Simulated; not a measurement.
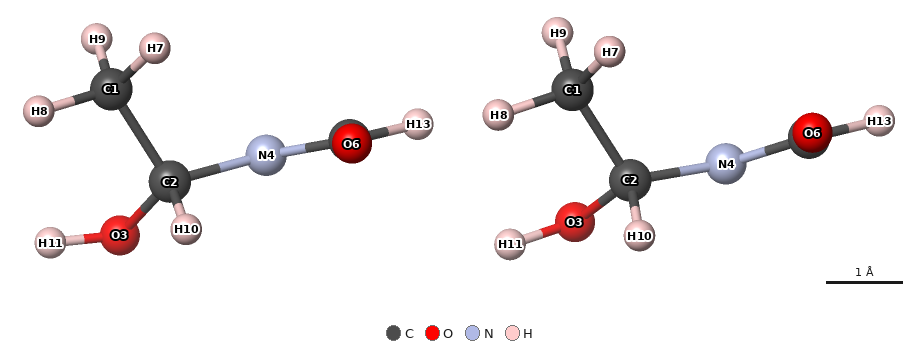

Two geometries of C₃H₇NO₂, drawn at one scale. One is the start of a relaxation, the other its converged end. A ball-and-stick model, seen from a free direction.

Computed with RKS PBE0-D4/def2-SVP. Set-up: no spin polarisation; force threshold 0.015 eV/Å; at most 40 steps.

Q: Which one is relaxed?

A: The left one is the relaxed one. The run was meant to prepare an end point of a later path (torsion) calculation, from a guessed geometry; whether the relaxed structure still is that end point isn't judged here. After 11 accepted moves (13 points after the start) the energy has fallen by 0.372 eV. Largest force component: 3 eV/Å at the start, 0.01 eV/Å at the end. The line search rejected the trial steps at points 3, 10 of the run, counted from 0. The atom that moves furthest after the best rigid fit is an O atom (0.20 Å). Largest moves by element: O 0.20 Å, H 0.18 Å, N 0.11 Å, C 0.06 Å. Near-neighbour distances that change, for instance: C–H 1.172 → 1.101 Å, C–H 1.049 → 1.099 Å, H–O 1.005 → 0.962 Å, C–N 1.402 → 1.443 Å. Among the angles between lasting bonds that change: C–C–N 118.0° → 112.2°, C–C–O 107.9° → 112.5°, C–O–H 103.9° → 108.1°. The run took 42 s on 2 threads of Arm Neoverse V2 (shared host), peak memory 0.28 GiB.
